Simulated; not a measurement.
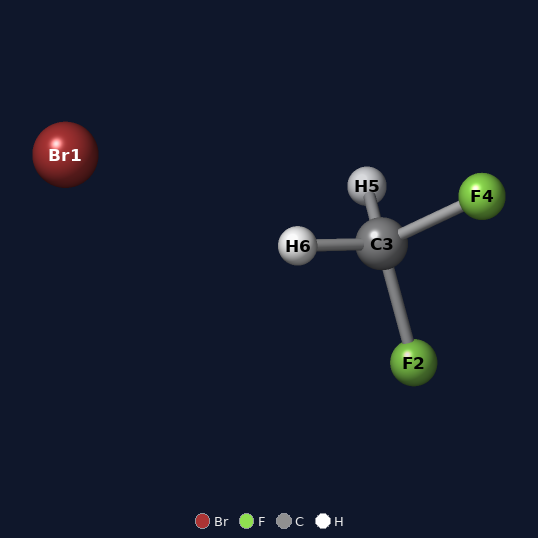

Numbered structure. Charge −1, singlet. The computed structure is the end point of a PBE0-D4/def2-TZVPD optimisation.

> How are the neighbours of atom 3 arranged?

C3 has 4 neighbours (F2 at 1.37, F4 at 1.37, H5 at 1.09, H6 at 1.09 Å); the arrangement is tetrahedral.

Cost: the PBE0-D4/def2-TZVPD relaxation behind this (6 atoms in its input) needed 12 s of wall time on 4 threads of AMD EPYC 9R45. The host was shared with other jobs. The program was a development build.
